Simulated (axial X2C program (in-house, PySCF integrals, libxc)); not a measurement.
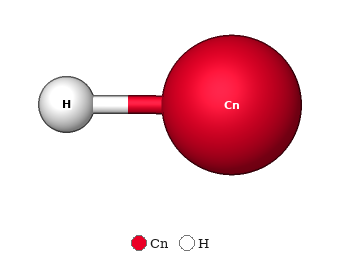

The molecule at the reference distance of 1.739 Å.

## Run report: CnH⁻, relativistic diatomic calculation

- system: CnH⁻, single determinant with M_S = 1 and |Λ| = 1 (not the lowest found).
- method: PBE0, spin-free X2C-1e, Cn dyall-acv3z, H dyall-av3z (cores contracted) (axial X2C program (in-house, PySCF integrals, libxc))

## Input file
```
{"zs": [112, 1], "q": -1, "bas": ["dyall-acv3z", "dyall-av3z"], "levels": ["PBE0", "HF", "PBEsol"], "cc": true, "r0": 1.54, "thr": -2.0, "nmax": 90, "npts": 10, "nst": 2, "ntry": 6}
```

The line is the task of a batch: nuclear charges, charge, bases, the levels to run, a first guess of the distance and further settings. This report covers PBE0 without spin-orbit coupling. The log is that of the reference distance 1.739 Å, started from orbitals converged before.

Hardware: 1 thread of Arm Neoverse N1, 16 GiB of memory available, shared host.

The run was one of a batch that the task file lists, launched with:
```bash
python <driver script> task.json out
```

## Output
```
spin-free X2C-1e  PBE0
basis functions 249  fitting functions 1110  grid points 5069
iter        total energy     max residual
   1     -47027.090908820     8.55e-06
   2     -47027.090908820     1.20e-05
converged
one-electron -63282.97412759  Coulomb 16939.97356379  exact exchange -175.81458157  xc functional -542.35733195  nuclear repulsion 34.08156850
```

## The points of the curve

| R (Å) | E (hartree) | dipole (D; origin at the first atom, positive when the second is positive) | highest filled (eV) | lowest empty (eV) |
| --- | --- | --- | --- | --- |
| 1.635 | −47027.087478 | −0.07 | 0.56 | 0.14 |
| 1.687 | −47027.089740 | −0.16 | 0.56 | 0.03 |
| 1.739 | −47027.090909 | −0.23 | 0.56 | −0.07 |
| 1.800 | −47027.091295 | −0.31 | 0.56 | −0.17 |
| 1.861 | −47027.090986 | −0.36 | 0.55 | −0.26 |
| 1.939 | −47027.090009 | −0.41 | 0.55 | −0.34 |
| 2.035 | −47027.088466 | −0.43 | 0.55 | −0.41 |
| 2.174 | −47027.086319 | −0.40 | 0.55 | −0.42 |
| 2.251 | −47027.085359 | −0.37 | 0.55 | −0.40 |

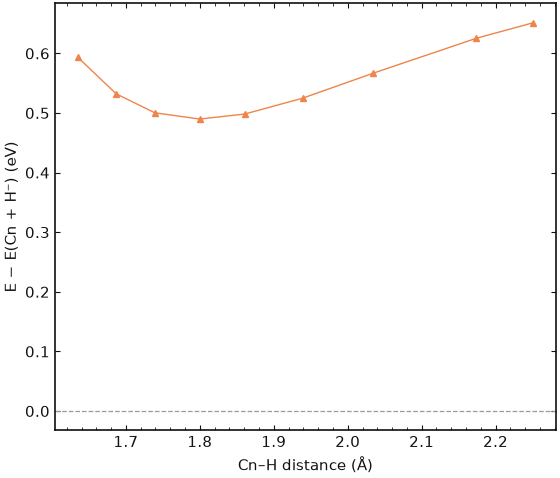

Energy at 9 bond lengths, for one set of occupations held fixed; the line joins the points. A polynomial of degree 6 through 8 points gives rₑ = 1.798 Å, ωₑ = 1175 cm⁻¹, ωₑxₑ = 130 cm⁻¹ and Bₑ = 5.190 cm⁻¹. The whole curve lies above Cn + H⁻, so the molecule isn't bound against them at this level.

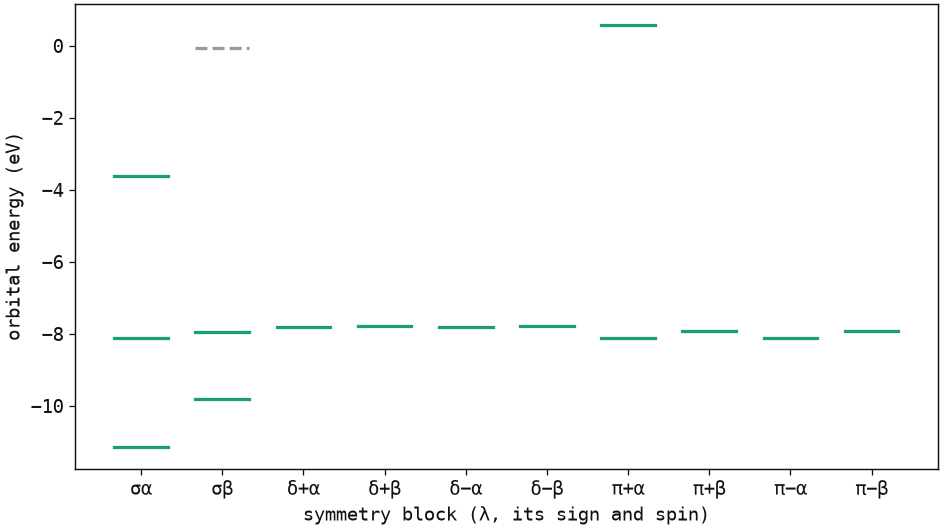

Orbital energies near the frontier at 1.74 Å, filled (solid) and empty (dashed); a label such as π−α means λ = −1 and α spin. The highest filled orbital (π+α; 98 % Cn p, 2 % H p) lies at 0.56 eV, the lowest empty one (σβ; 51 % Cn p, 26 % H s) at −0.07 eV. A filled level above zero is held only by the finite basis .

## Key numbers

| quantity | value |
| --- | --- |
| outcome | converged; a filled level lies above zero |
| bond length rₑ | 1.798 Å |
| ωₑ | 1175 cm⁻¹ |
| energy at the minimum | −47027.09130 hartree |
| depth below the fragments | −0.49 eV |
| largest ⟨S²⟩ along the curve | 2.01 |
| wall time | 13 s |
| peak memory | 0.98 GiB |

## Remarks

The highest filled level (PBE0, up to 0.56 eV) lies above zero. That is common for anions, where the functional's self-interaction leaves the outer electrons unbound; only the finite basis holds them, so such levels depend on it. Limits: 9 of the 10 points asked for were kept; at every distance an empty level lies below a filled one, since the occupations are held fixed.
